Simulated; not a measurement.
# Run report: ZrCdF₆, single-point calculation

System: ZrCdF₆ (8 atoms in the cell).
Method: DFT PBE, scalar-relativistic, plane waves, PAW, no spin polarisation.

The structure was made by a generator, so it may or may not be a known phase.

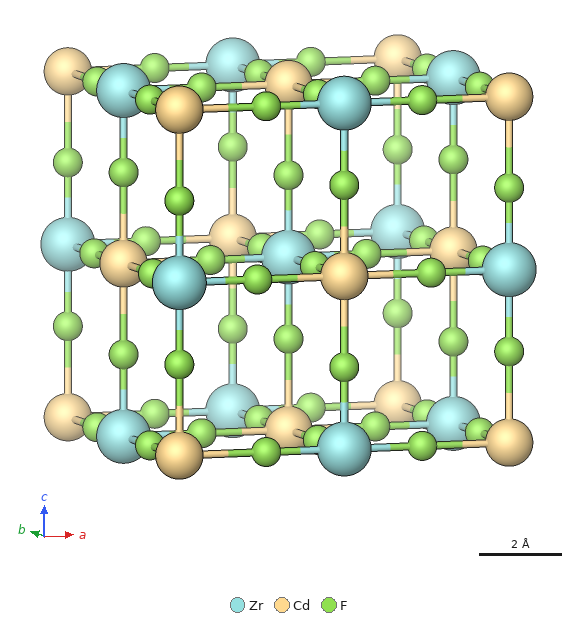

**Figure 1.** The structure as given in the input (ball-and-stick view of the cell 4 times as large as that of the calculation, set on its symmetry axes, seen slightly off an axis). An atom can appear more than once, as a periodic image. Near neighbours in the periodic cell (some may lie outside the picture): Zr has 6 F at 2.02 Å; Cd has 6 F at 2.25 Å; F has 1 Cd at 2.25 Å and 1 Zr at 2.02 Å.

Input:
```yaml
crystal:
  lattice:
    - [0.0, 4.2769167, 4.2769167]
    - [4.2769167, 0.0, 4.2769167]
    - [4.2769167, 4.2769167, 0.0]
  atoms:
    - { symbol: Zr, position: [0.5, 0.5, 0.5] }
    - { symbol: Cd, position: [0.0, 0.0, 0.0] }
    - { symbol: F, position: [0.73666, 0.26334, 0.26334] }
    - { symbol: F, position: [0.26334, 0.73666, 0.73666] }
    - { symbol: F, position: [0.26334, 0.73666, 0.26334] }
    - { symbol: F, position: [0.73666, 0.26334, 0.73666] }
    - { symbol: F, position: [0.26334, 0.26334, 0.73666] }
    - { symbol: F, position: [0.73666, 0.73666, 0.26334] }
basis:
  ecutwfc: 420
kpoints:
  mp_grid: { grid: [6, 6, 6] }
hamiltonian:
  xc: pbe
scf:
  occupations: { method: gaussian, width: 0.02 }
output:
  forces: false
  stress: false
  eigenvalues: true
  eigenstates:
    kpoints:
      - [0.0, 0.0, 0.5]
      - [0.0, 0.013613849, 0.513613849]
      - [0.0, -0.013613849, 0.486386151]
      - [0.013613849, 0.0, 0.513613849]
      - [-0.013613849, 0.0, 0.486386151]
      - [0.013613849, 0.013613849, 0.5]
      - [-0.013613849, -0.013613849, 0.5]
      - [0.009626445, 0.009626445, 0.519252889]
      - [-0.009626445, -0.009626445, 0.480747111]
      - [0.009626445, 0.019252889, 0.509626445]
      - [-0.009626445, -0.019252889, 0.490373555]
      - [0.019252889, 0.009626445, 0.509626445]
      - [-0.019252889, -0.009626445, 0.490373555]
      - [0.015719918, 0.015719918, 0.515719918]
      - [-0.015719918, -0.015719918, 0.484280082]
      - [0.0, 0.0, 0.0]
      - [0.0, 0.013613849, 0.013613849]
      - [0.0, -0.013613849, -0.013613849]
      - [0.013613849, 0.0, 0.013613849]
      - [-0.013613849, 0.0, -0.013613849]
      - [0.013613849, 0.013613849, 0.0]
      - [-0.013613849, -0.013613849, 0.0]
      - [0.009626445, 0.009626445, 0.019252889]
      - [-0.009626445, -0.009626445, -0.019252889]
      - [0.009626445, 0.019252889, 0.009626445]
      - [-0.009626445, -0.019252889, -0.009626445]
      - [0.019252889, 0.009626445, 0.009626445]
      - [-0.019252889, -0.009626445, -0.009626445]
      - [0.015719918, 0.015719918, 0.015719918]
      - [-0.015719918, -0.015719918, -0.015719918]
    e_range: [-7.509911, 7.509911]
checkpoint:
  read: start.run
  write: ck
  compress: false
  write_wavefunctions: false
  write_every: 100000
```

Launch command:
```bash
dft run input.yaml --threads 4 --pin off --max-ram 8192MiB --backend cpu --events-out ev --progress --plain --runs-dir out
```

Output:
```
Warning: checkpoint.read: basis.xc_grid differs: saved 2, current 1 (points along each axis for each point of the dense box; where the key is left out runs that use forces, runs that use the stress, dielectric runs by a finite field, finite-displacement phonons, runs of phonons.displacement_patterns under a GGA or a meta-GGA, phonons by method: dfpt, dielectric runs by the response, runs on support functions, runs on PAW files under a meta-GGA or a hybrid on one, runs at kind: all_electron or under a hybrid on a GGA, runs under a text's formulas of a gradient, and runs on PAW files that evaluate rPW86 or Becke's exchange or LYP's correlation can take a finer level, which can go by the root key accuracy; a number is taken as typed: the saved number, typed, holds this deck to the state's level, where the deck is accepted there); the SCF iterates at this deck's level from the saved density; a trajectory continued from that state goes on on another energy surface; basis.xc_grid: 2, typed and accepted, keeps it on the saved one
Engine: dft, aarch64-unknown-linux-gnu
Pseudopotentials: kind: paw
Pseudopotential: Zr, paw, valence charge 12, recommended cutoff 420 eV (normal), Zr.paw
Pseudopotential: Cd, paw, valence charge 20, recommended cutoff 420 eV (normal), Cd.paw
Pseudopotential: F, paw, valence charge 7, recommended cutoff 420 eV (normal), F.paw
Functional definition: PBE
  parameter kappa = 0.804
  parameter beta = 0.06672455060314922
  exchange = pbe_x(kappa = kappa, mu = beta*pi^2/3)
  correlation = pbe_c(beta = beta)
Crystal: 8 atoms, lattice volume = 156.467 Å³
Basis set: ecut = 420 eV, 3119 PW (Γ)
Bands: 45, of which v1, the nominal top of the filled ones, is band 37 counted from 1 (36 counted from 0)
Symmetry: 48 space group operations
Space group: Fm-3m (ITA 225), of the structure as read, at distance tolerance 5.4e-5 Å
k-points: 16 of 216
Non-local potential: Zr, projectors of the file, l = 0: 3, l = 1: 2, l = 2: 2, l = 3: 2
Non-local potential: Cd, projectors of the file, l = 0: 3, l = 1: 2, l = 2: 2, l = 3: 1
Non-local potential: F, projectors of the file, l = 0: 2, l = 1: 2, l = 2: 1
PAW form: soft (Blöchl's): semilocal exchange-correlation on the pseudo side does not see the compensation charge
PAW one-centre angular grid: Zr, 590 points (default); XC on 64 Gauss nodes
PAW one-centre angular grid: Cd, 590 points (default); XC on 64 Gauss nodes
PAW one-centre angular grid: F, 110 points (default); XC on 64 Gauss nodes
Initial density: read from a saved state, or passed on in memory by an earlier SCF of this step, an earlier step, the calling program or the single point that the run made first
Initial wavefunctions: pseudopotential atomic-orbital guess
Functional: x = pbe(κ = 0.804, μ = 0.2195149727645171), c = pbe(β = 0.06672455060314922)
iter 1 solved again at ethr=1.16e-7 eV; its pass at ethr=3.10e-3 eV (dr2=8.59e-5 eV) is discarded
SCF iter   1: F=—  HF=-17297.283111 eV  |F-HF|=—  |Δ(HF+E_count)|=         —  Δρ=4.50e-6  dr2=2.30e-8  ethr=1.16e-7  ⟨swp⟩=3.0  Hψ=4705  notcnv=0
eigensolver tolerance schedule: the retry pair's looser diagonalisation over-reported the residual by 3741.36 of it (diagonalisation noise at 0.16 of the residual, at the tolerance the schedule requests for it); recorded, not acted on — ethr = c·dr2/N_el stays at c = 1.0e-1
preconditioner: auto → Resta (q_TF=auto, 2.408 Å⁻¹)  ε∞=3.2  [insulator: Δε(μ)=6.010 eV  Ē_g=15.868 eV  σ=0.020 eV  W_gap=1.00  n_scr=26 (ndim 8)  ℏωp=23.7 eV  f_vac=0.362  D(μ)=0.00/eV (n_scr^D=0)  ε∞_Penn≈3.2]
SCF iter   2: F=-17297.283111 eV  HF=-17297.283111 eV  |F-HF|=8.24e-9  |Δ(HF+E_count)|=   1.72e-9  Δρ=2.15e-6  dr2=4.86e-9  ethr=3.10e-11  ⟨swp⟩=5.4  Hψ=2180  notcnv=0
SCF 1 converged in 2 iterations: F = -17297.283111 eV  dr2 = 4.86e-9
  greatest PAW one-centre occupation: 1.000 electrons in one spin orbital (limit 2), on the Cd atom at site 1 (counted from 0), in its partial waves of l = 1
NSCF: frozen V_eff on 30 k-points
SCF converged after 2 iterations
Free energy (F): -17297.283111 eV
Harris-Foulkes:  -17297.283111 eV  (|F-HF|=8.24e-9)
Internal energy: -17297.283111 eV  (E = F + TS)
E sigma→0 (E₀):  -17297.283111 eV
Fermi energy:    2.477307 eV
--- Per-component energies (eV) ---
  E_band       = -1145.830576
  E_kinetic    = 2073.469654
  E_local      = -10430.998984  (includes V_loc(G=0)·N_el)
  E_nonlocal   = 552.336032
  E_hartree    = 4351.168961
  E_xc         = -814.889616
  E_vxc        = -1022.704932  (∫ρ·V_xc dr)
  E_paw        = -8242.338597  (= ΣΔE_a)
  E_vpaw       = -1020.280614  (= ΣTr[D̂ρ^β])
  E_aug_tail   = 0.012496  (compensation charges beyond the density's cutoff)
  E_ewald      = -4786.043057
  E_smearing   = -0.000000  (= −TS)
  E_closure    = 0.000000  (closes the sum)
  Σ components = -17297.283111   (vs F -17297.283111, Δ=0.00e0)
--- Band table (eV; the first three rows and the last of 16) ---
  k-point 0: bands = ["-98.3926", "-59.5018", "-59.5018", "-59.5018", "-46.6952", "-25.2059", "-25.2059", "-25.2059", "-20.4038", "-20.2918", "-20.2918", "-19.4878", "-19.4878", "-19.4878", "-5.3659", "-5.3659", "-4.5727", "-4.5727", "-4.5727", "-3.8937", "-2.2223", "-2.2223", "-2.2223", "-2.2120", "-2.2120", "-2.2120", "-1.8419", "-1.8419", "-1.1823", "-1.1823", "-1.1823", "-1.1071", "-1.1071", "-1.1071", "-0.6322", "-0.6322", "-0.6322", "5.4822", "6.4345", "6.4345", "6.4345", "9.6563", "10.2471", "10.2471", "11.0210"]
  k-point 1: bands = ["-98.3926", "-59.5018", "-59.5018", "-59.5018", "-46.6952", "-25.2071", "-25.2059", "-25.2059", "-20.3815", "-20.2929", "-20.2929", "-19.5115", "-19.4870", "-19.4870", "-5.2917", "-5.2917", "-4.5630", "-4.5609", "-4.5609", "-3.7848", "-2.7122", "-2.7122", "-2.4025", "-2.2141", "-2.2141", "-2.1410", "-1.5234", "-1.5234", "-1.2594", "-1.1176", "-1.1176", "-1.0823", "-1.0227", "-1.0227", "-0.6737", "-0.6737", "-0.6590", "5.7098", "6.4254", "6.4414", "6.4414", "9.4492", "9.9854", "9.9854", "10.8330"]
  k-point 2: bands = ["-98.3926", "-59.5018", "-59.5018", "-59.5018", "-46.6952", "-25.2094", "-25.2058", "-25.2058", "-20.3330", "-20.2951", "-20.2951", "-19.5629", "-19.4853", "-19.4853", "-5.1096", "-5.1096", "-4.5432", "-4.5370", "-4.5370", "-3.4834", "-3.2749", "-3.2749", "-2.6772", "-2.2280", "-2.2280", "-2.2104", "-1.3666", "-1.3472", "-1.3472", "-1.1167", "-1.1167", "-1.0199", "-0.7868", "-0.7868", "-0.7258", "-0.6770", "-0.6770", "6.2437", "6.4195", "6.4540", "6.4540", "8.9056", "9.6027", "9.6027", "10.4081"]
  k-point 15: bands = ["-98.3926", "-59.5018", "-59.5018", "-59.5018", "-46.6951", "-25.2072", "-25.2070", "-25.2067", "-20.3668", "-20.2995", "-20.2913", "-19.5102", "-19.4913", "-19.4903", "-5.2956", "-5.2079", "-4.5557", "-4.5196", "-4.5066", "-4.0760", "-3.0786", "-2.3016", "-2.2420", "-2.0441", "-2.0176", "-1.9552", "-1.5369", "-1.4575", "-1.3892", "-1.3767", "-1.2666", "-1.1358", "-1.1103", "-0.9596", "-0.8037", "-0.7928", "-0.6998", "6.0091", "6.4494", "6.4870", "6.5204", "9.2218", "9.5597", "9.8003", "10.5969"]
```

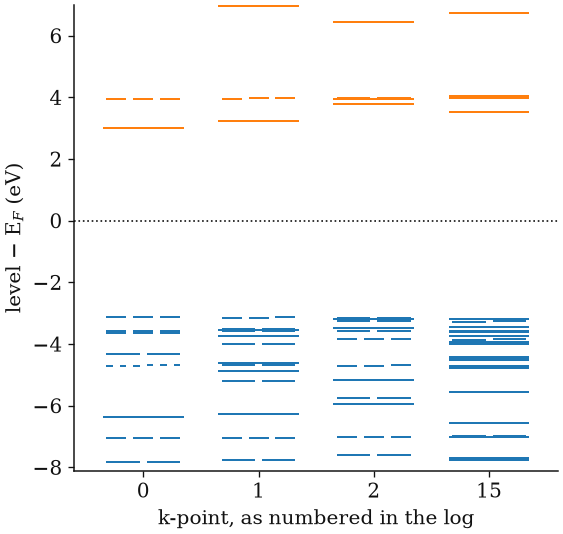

**Figure 2.** Kohn–Sham levels near the Fermi level (dotted) at the few k-points that the log prints; levels within 0.02 eV of each other stand side by side. Among these points the highest filled and lowest empty levels are 6.11 eV apart; the gap on the full mesh, 6.01 eV, has an edge at a point that isn't printed.

Results in brief:

```csv
quantity,value
outcome,converged
space group (tolerance 0.01 Å),Fm-3m (225)
electrons treated,74
free energy,−17297.2831 eV
Fermi energy,2.477 eV
gap on the k-point mesh,6.01 eV
hardware,"4 threads of Arm Neoverse V1, 24 GiB of memory available, shared host"
wall time,3.9 s (CPU time 14 s)
peak memory,0.53 GiB
```
